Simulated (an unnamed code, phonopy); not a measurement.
# AlIn (hypothetical): optical frequency at Gamma without the LO-TO term against V/V0, fitted and tested on a withheld row

System: AlIn (hypothetical), 1 Al and 1 In in the cell, space group Fm-3m. Cell as run: a = 4.100, b = 4.100, c = 4.100 Å, angles 60.0, 60.0, 60.0°, 2 atoms. From the study “AlIn (hypothetical, Fm-3m): a volume series of phonon spectra”.

Method: DFT PBE, scalar-relativistic, plane waves, PAW (unnamed code). Settings shared by all rows: cutoff 420 eV. Imaginary modes appear at V/V0 = 0.97, 0.985, 1, 1.015, 1.03 and 1.05, so too few stable volumes remain for a free-energy fit. In a metal soft modes also hang on the k-mesh and the smearing, which were not converged here.

The table, with one value held back:

```csv
V/V0,optical frequency at Gamma without the LO-TO term (cm⁻¹)
0.97,211.59
0.985,205.97
1,?
1.015,195.00
1.03,189.81
1.05,183.24
```

Q: What optical frequency at Gamma without the LO-TO term should the row at V/V0 = 1 hold? Fit a suitable law to the other rows.

**Law.** A mode with a constant Grüneisen parameter γ obeys ln ω = const − γ ln V, a straight line in u = ln(V/1.015). In symbols, ln ω = c0 + c1 u, with optical frequency at Gamma without the LO-TO term in cm⁻¹.

**Fit.** Least squares on 5 rows: the means are -0.0053556 for u and 5.28244 for ln ω; the sums about the means are Sxx = 0.0041777 and Sxy = -0.00759805. So c1 = Sxy/Sxx = -1.8187 and c0 = 5.28244 − c1 × (-0.0053556) = 5.2727.

```csv
V/V0,u,ln ω,computed,fit,computed − fit
0.97,-0.045348,5.3547,211.59,211.701,-0.111
0.985,-0.030002,5.3277,205.97,205.874,0.096
1.015,0,5.2730,195.00,194.942,0.058
1.03,0.01467,5.2460,189.81,189.809,0.001
1.05,0.033902,5.2108,183.24,183.285,-0.045
```

The slope gives γ = −c1 = 1.82: the frequency falls as the cell expands.

**Prediction.** At V/V0 = 1, u = -0.014889, the fit gives ln ω = 5.2998, so the law predicts 200.292 cm⁻¹. The computed value is 200.42 cm⁻¹, 0.128 above the prediction (0.1 % of it). The row lies between fitted rows, so this is an interpolation.

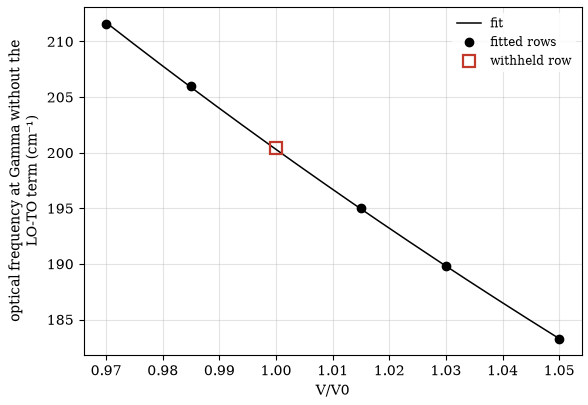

The rows, the fitted law and the withheld row.

Wall times in the study that this comes from, which may hold more runs than are used here (unnamed code, PBE, AlIn, 2 atoms, cutoff 420 eV), all on 4 threads of Intel Xeon Platinum 8259CL at 2.50GHz (Skylake/Cascade Lake), shared host:

| run | k-mesh | q-mesh | runs | wall time |
| --- | --- | --- | --- | --- |
| SCF | 6×6×6 | – | 1 | 5 s |
| cell relaxation | 6×6×6 | – | 1 | 3.3 s |
| cell relaxation | 12×12×12 | – | 2 | 3.6 s each |
| DFPT phonons | 12×12×12 | 4×4×4 | 6 | 3.3 to 4.4 min each |
| SCF | 12×12×12 | – | 6 | 0.93 to 1.6 s each |

[Logs are printed without paths, hosts, clocks, repeated set-up lines and the standing remarks that a program may print on its own settings, such as how far it seeks lower states.]

[Hosts, paths, dates, database ids (printed as entryN), source tags and the programs' standing remarks are cut or masked in the printed files.]

[A step with changed settings may run another functional than the one named; its input shows which.]
